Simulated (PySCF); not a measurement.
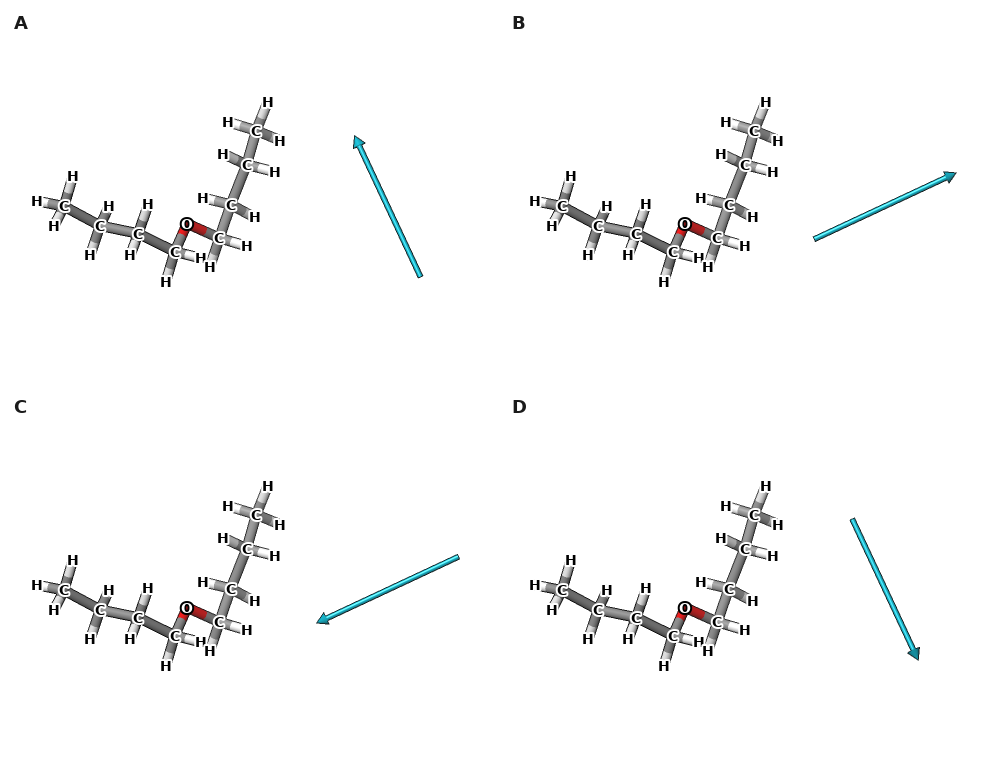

The same molecule four times, each with an arrow. Computed geometry: PBE0-D3(BJ)/def2-SVP optimisation. No frequency run is at hand to confirm it as a minimum. Properties computed with WP04/pcSseg-1 in chloroform (IEF-PCM) (PySCF 2.14.0).

> Which arrow points along the dipole moment, from the negative to the positive end?

D. The dipole moment is 1.40 D.

Cost: the WP04/pcSseg-1 NMR shielding run behind this (27 atoms in its input) needed 89 s on one thread of Arm Neoverse N1, with a peak memory of 1.3 GiB. The host was shared with other jobs.
